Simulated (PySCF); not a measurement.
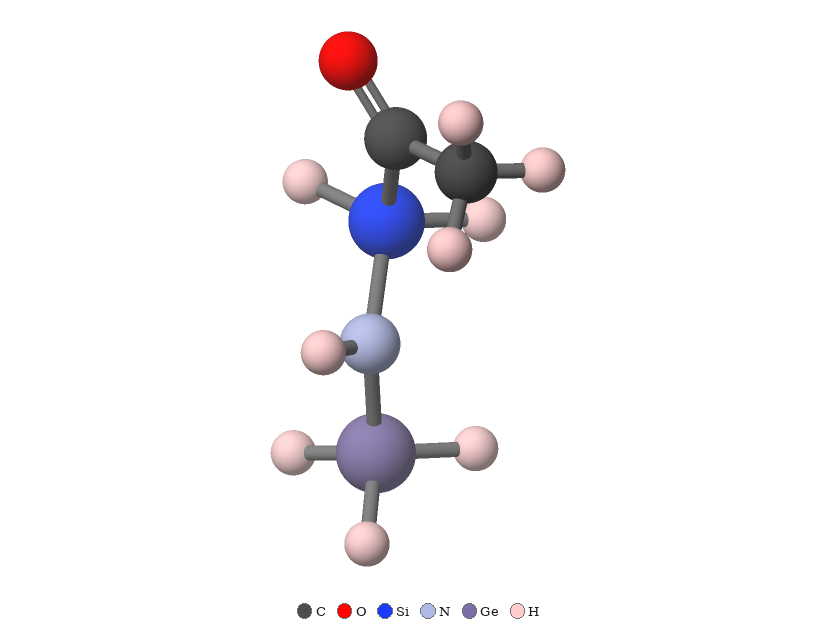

The computed structure is the end point of a GFN2-xTB optimisation. No frequency run is at hand to confirm it as a minimum. Level of theory: PBE0/def2-SVPD, gas phase (PySCF 2.14.0). Excitations: vertical, linear response.

Predict the main results.

The species is C₂H₉GeNOSi (`CC(=O)[SiH2][NH][GeH3]`).
- dipole moment: 2.98 D
- HOMO energy (Kohn–Sham orbital): −6.79 eV
- LUMO energy (Kohn–Sham orbital): −1.29 eV
- HOMO–LUMO gap: 5.50 eV
- mean static polarisability: 91.4 bohr³
- lowest vertical singlet excitation: 3.40 eV
- its oscillator strength: 0.001
- brightest of the 8 lowest singlets: 6.59 eV
- its oscillator strength: 0.11

The geometry is semi-empirical. Around Ge, Si such bond lengths and angles can be off by a tenth of an ångström or more and by several degrees, and values that hang on the shape move with them.

The TDDFT PBE0/def2-SVPD run behind this (15 atoms in its input) took 66 s of wall time on one thread of Arm Neoverse N1, with a peak memory of 0.84 GiB. The host was shared, so the time is rough.
